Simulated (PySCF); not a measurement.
## Geometry relaxation, with input and output: CH5AlO3

- system: CH5AlO3, SMILES C[O][Al]([OH])[OH]
- method: PBE0-D3(BJ)/def2-SVP geometry optimisation, gas phase (PySCF 2.14.0)

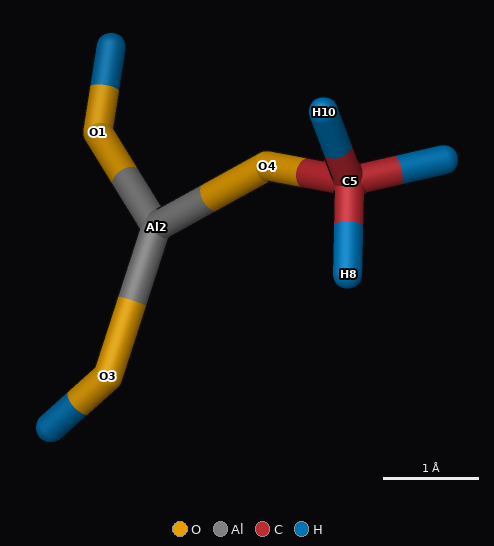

Fig. 1: The structure as given in the input (stick view, seen at a tilt; atoms are numbered from 1 in the order of the input). Sticks mark near contacts.

## Input
```
{"job": {"xc": "PBE0", "basis": "def2-SVP", "d3": "d3bj", "grid": 2, "kind": "geom", "shake": 0.01}, "charge": 0, "multiplicity": 1}
O     -1.161540     1.807602     1.207755
Al    -0.902148     0.423745     0.366220
O     -2.158811    -0.593351    -0.047140
O      0.702869     0.076275    -0.053358
C      1.616334    -0.761541    -0.663276
H     -0.639869     2.541238     1.524756
H     -3.068898    -0.616504     0.077920
H      1.172668    -1.634215    -1.099034
H      2.135091    -0.193166    -1.419770
H      2.345856    -1.075667     0.107401
```

The first line tells a small driver script what to run in PySCF; the rest is the geometry in Å.

Run as:
```bash
OMP_NUM_THREADS=1 python <driver script> task.json out
```

## What the program printed
```
step   0  E = -508.67599555  max force = 0.042578
step   1  E = -508.68284735  max force = 0.006112
step   2  E = -508.68299292  max force = 0.002348
step   3  E = -508.68311767  max force = 0.002257
step   4  E = -508.68321217  max force = 0.002925
step   5  E = -508.68326158  max force = 0.001297
step   6  E = -508.68329060  max force = 0.000903
step   7  E = -508.68331370  max force = 0.001796
step   8  E = -508.68332964  max force = 0.001779
step   9  E = -508.68333670  max force = 0.000780
step  10  E = -508.68334013  max force = 0.000172
optimisation converged
```

## Trajectory as extended XYZ (Å, eV, eV/Å), 10 of the 11 frames kept, from step=0 to step=10
```
10
Properties=species:S:1:pos:R:3:forces:R:3 step=0 energy=-13841.77887
O    -1.1615    1.8076    1.2078   -0.5092   1.3435   0.8264
Al   -0.9022    0.4238    0.3662    1.1475  -0.9380  -0.6888
O    -2.1588   -0.5934   -0.0471    1.9653  -0.3368  -0.4991
O     0.7029    0.0763   -0.0534   -0.8308   0.1654   0.1727
C     1.6163   -0.7615   -0.6633    0.0438   0.8500   1.4494
H    -0.6399    2.5412    1.5248    0.0535  -0.1353  -0.0706
H    -3.0689   -0.6165    0.0779   -2.1894   0.0442   0.3553
H     1.1727   -1.6342   -1.0990   -0.4555  -0.9682  -0.5299
H     2.1351   -0.1932   -1.4198    0.6098   0.1689  -0.7369
H     2.3459   -1.0757    0.1074    0.1651  -0.1937  -0.2786
10
Properties=species:S:1:pos:R:3:forces:R:3 step=1 energy=-13841.96532
O    -1.2522    1.8424    1.1997   -0.0850  -0.1670  -0.0854
Al   -0.8662    0.4308    0.3376   -0.3143   0.0666   0.0872
O    -2.0939   -0.6390   -0.1209    0.0282  -0.0651  -0.0412
O     0.7207    0.0897   -0.0583    0.2464   0.0525   0.0190
C     1.5882   -0.7962   -0.6649    0.0527  -0.0498  -0.1754
H    -0.6098    2.4937    1.4754    0.1065   0.0778   0.0340
H    -3.0305   -0.5633    0.0573    0.0067   0.0680   0.0316
H     1.0786   -1.6741   -1.1075   -0.0142   0.0497   0.0450
H     2.1505   -0.3000   -1.4798   -0.0341  -0.0214   0.0440
H     2.3354   -1.1750    0.0544    0.0071  -0.0113   0.0412
10
Properties=species:S:1:pos:R:3:forces:R:3 step=2 energy=-13841.96928
O    -1.2600    1.8346    1.1990   -0.0025  -0.0153  -0.0059
Al   -0.8678    0.4268    0.3383   -0.0742  -0.0006   0.0034
O    -2.0927   -0.6434   -0.1245    0.0137  -0.0824  -0.0465
O     0.7288    0.0957   -0.0562    0.0799   0.1207   0.0604
C     1.5925   -0.7929   -0.6666   -0.0197  -0.0764  -0.0529
H    -0.6154    2.4867    1.4759    0.0125  -0.0081  -0.0012
H    -3.0274   -0.5546    0.0581   -0.0081   0.0544   0.0269
H     1.0718   -1.6668   -1.1006    0.0110  -0.0002   0.0020
H     2.1522   -0.3022   -1.4842   -0.0107   0.0066   0.0125
H     2.3389   -1.1750    0.0536   -0.0020   0.0013   0.0010
10
Properties=species:S:1:pos:R:3:forces:R:3 step=3 energy=-13841.97268
O    -1.2701    1.8236    1.1996    0.0275   0.0916   0.0531
Al   -0.8684    0.4221    0.3374    0.1161  -0.0545  -0.0565
O    -2.0839   -0.6552   -0.1349   -0.0110  -0.0693  -0.0371
O     0.7401    0.1108   -0.0491   -0.0275   0.0980   0.0634
C     1.5925   -0.7877   -0.6661   -0.0587  -0.0408   0.0457
H    -0.6228    2.4741    1.4789   -0.0439  -0.0508  -0.0180
H    -3.0154   -0.5454    0.0552   -0.0186   0.0264   0.0138
H     1.0608   -1.6582   -1.0911    0.0044  -0.0227  -0.0207
H     2.1471   -0.3018   -1.4880    0.0180   0.0127  -0.0227
H     2.3410   -1.1734    0.0508   -0.0063   0.0093  -0.0210
10
Properties=species:S:1:pos:R:3:forces:R:3 step=4 energy=-13841.97525
O    -1.2846    1.8100    1.2024    0.0225   0.1012   0.0604
Al   -0.8624    0.4179    0.3356    0.1504  -0.0599  -0.0639
O    -2.0658   -0.6704   -0.1502   -0.0157  -0.0236  -0.0137
O     0.7569    0.1333   -0.0379   -0.0517   0.0498   0.0390
C     1.5894   -0.7806   -0.6642   -0.0647  -0.0155   0.0703
H    -0.6398    2.4606    1.4876   -0.0480  -0.0411  -0.0129
H    -2.9940   -0.5390    0.0473   -0.0134  -0.0064  -0.0041
H     1.0407   -1.6457   -1.0780    0.0033  -0.0240  -0.0260
H     2.1390   -0.3043   -1.4947    0.0200   0.0109  -0.0278
H     2.3416   -1.1730    0.0449   -0.0027   0.0086  -0.0213
10
Properties=species:S:1:pos:R:3:forces:R:3 step=6 energy=-13841.97738
O    -1.3022    1.7999    1.2138    0.0017  -0.0215  -0.0115
Al   -0.8450    0.4219    0.3364   -0.0300   0.0057   0.0048
O    -2.0260   -0.6841   -0.1751    0.0050   0.0464   0.0197
O     0.7812    0.1641   -0.0201    0.0243  -0.0099   0.0024
C     1.5781   -0.7736   -0.6605   -0.0050  -0.0044  -0.0157
H    -0.6714    2.4559    1.5135   -0.0006   0.0086   0.0093
H    -2.9558   -0.5539    0.0199    0.0065  -0.0264  -0.0172
H     1.0033   -1.6292   -1.0608   -0.0011   0.0040   0.0023
H     2.1207   -0.3136   -1.5063   -0.0023  -0.0014   0.0031
H     2.3380   -1.1784    0.0320    0.0015  -0.0013   0.0029
10
Properties=species:S:1:pos:R:3:forces:R:3 step=7 energy=-13841.97801
O    -1.3071    1.7996    1.2221    0.0002  -0.0606  -0.0363
Al   -0.8359    0.4288    0.3393   -0.0924   0.0245   0.0254
O    -2.0045   -0.6836   -0.1870    0.0099   0.0506   0.0219
O     0.7917    0.1752   -0.0120    0.0495  -0.0120  -0.0003
C     1.5714   -0.7725   -0.6594    0.0160  -0.0084  -0.0473
H    -0.6850    2.4592    1.5308    0.0152   0.0207   0.0147
H    -2.9381   -0.5706   -0.0003    0.0103  -0.0189  -0.0141
H     0.9836   -1.6229   -1.0532   -0.0012   0.0121   0.0119
H     2.1101   -0.3201   -1.5123   -0.0094  -0.0037   0.0141
H     2.3347   -1.1841    0.0248    0.0018  -0.0043   0.0099
10
Properties=species:S:1:pos:R:3:forces:R:3 step=8 energy=-13841.97845
O    -1.3096    1.8000    1.2312    0.0036  -0.0582  -0.0365
Al   -0.8276    0.4368    0.3432   -0.0915   0.0219   0.0231
O    -1.9838   -0.6791   -0.1995    0.0075   0.0355   0.0153
O     0.8022    0.1844   -0.0036    0.0441  -0.0051   0.0038
C     1.5646   -0.7726   -0.6590    0.0211  -0.0089  -0.0477
H    -0.6960    2.4625    1.5502    0.0169   0.0180   0.0134
H    -2.9214   -0.5876   -0.0235    0.0075  -0.0069  -0.0078
H     0.9632   -1.6170   -1.0450   -0.0007   0.0116   0.0121
H     2.0985   -0.3270   -1.5185   -0.0095  -0.0032   0.0148
H     2.3311   -1.1914    0.0173    0.0009  -0.0046   0.0096
10
Properties=species:S:1:pos:R:3:forces:R:3 step=9 energy=-13841.97864
O    -1.3082    1.8006    1.2367    0.0062  -0.0232  -0.0154
Al   -0.8240    0.4417    0.3457   -0.0401   0.0046   0.0048
O    -1.9752   -0.6727   -0.2069    0.0017   0.0127   0.0045
O     0.8076    0.1872    0.0016    0.0171   0.0014   0.0085
C     1.5610   -0.7740   -0.6592    0.0109  -0.0038  -0.0221
H    -0.6980    2.4633    1.5624    0.0076   0.0055   0.0071
H    -2.9149   -0.5944   -0.0379    0.0016   0.0021  -0.0026
H     0.9519   -1.6146   -1.0407   -0.0003   0.0046   0.0048
H     2.0917   -0.3311   -1.5217   -0.0042  -0.0014   0.0067
H     2.3291   -1.1971    0.0128   -0.0006  -0.0025   0.0037
10
Properties=species:S:1:pos:R:3:forces:R:3 step=10 energy=-13841.97873
O    -1.3046    1.8011    1.2386    0.0050   0.0055   0.0030
Al   -0.8239    0.4430    0.3463    0.0038  -0.0066  -0.0082
O    -1.9762   -0.6674   -0.2096   -0.0021  -0.0014  -0.0024
O     0.8087    0.1858    0.0038   -0.0037   0.0016   0.0089
C     1.5600   -0.7758   -0.6596    0.0000   0.0021   0.0007
H    -0.6936    2.4619    1.5672   -0.0005  -0.0040   0.0019
H    -2.9163   -0.5915   -0.0428   -0.0016   0.0053  -0.0006
H     0.9488   -1.6149   -1.0403   -0.0004  -0.0013  -0.0015
H     2.0897   -0.3325   -1.5221    0.0006   0.0000  -0.0007
H     2.3283   -1.2006    0.0113   -0.0009  -0.0011  -0.0011
```

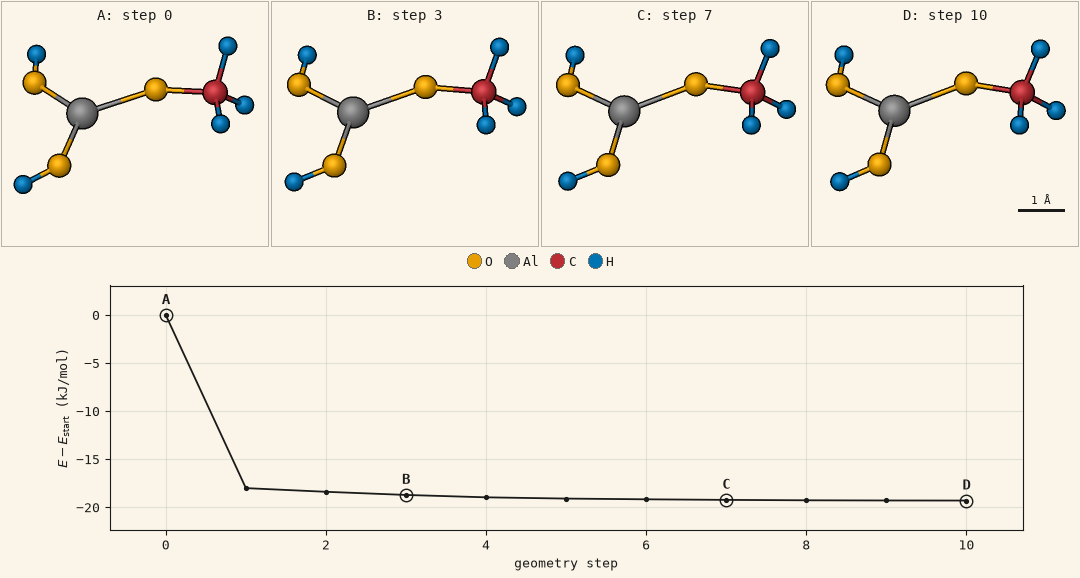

Fig. 2: Frames of the relaxation (ball-and-stick view, seen at a tilt) above the curves, on which the letters mark them (steps are counted from 0).

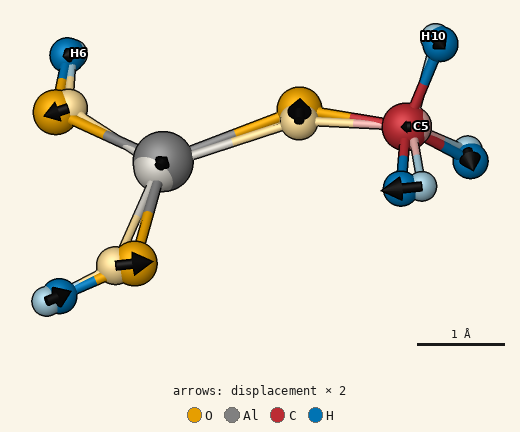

Fig. 3: Start (faint) and end (solid) with the displacements as black arrows, magnified 2 times (ball-and-stick view, seen at a tilt). The two geometries are laid on each other by the best rigid fit. After 10 geometry steps the energy has fallen by 19.3 kJ/mol. The largest force component goes from 2.2 to 0.0089 eV/Å. The atom that moves furthest after the best rigid fit is H8 (0.25 Å). Largest moves by element: H 0.25 Å, O 0.22 Å, Al 0.09 Å, C 0.06 Å. Among the contacts that change: O1–Al2 1.640 → 1.695 Å, O3–H7 0.919 → 0.958 Å, C5–H8 1.072 → 1.106 Å, C5–H9 1.079 → 1.105 Å. Among the angles that change: Al2–O4–C5 149.3° → 136.5°, Al2–O3–H7 136.7° → 124.0°, O1–Al2–O4 116.7° → 120.2°. (Atoms are counted from 1 in the order of the input.)

## Summary

```csv
quantity,value
outcome,converged
total energy,−508.683340 hartree
dipole moment,0.36 D
point group,C1
hardware,"1 CPU thread, shared host"
wall time,40 s
peak memory,0.49 GiB
```

Hardware used: one thread of Intel Xeon Platinum 8488C. The machine was shared with other jobs.
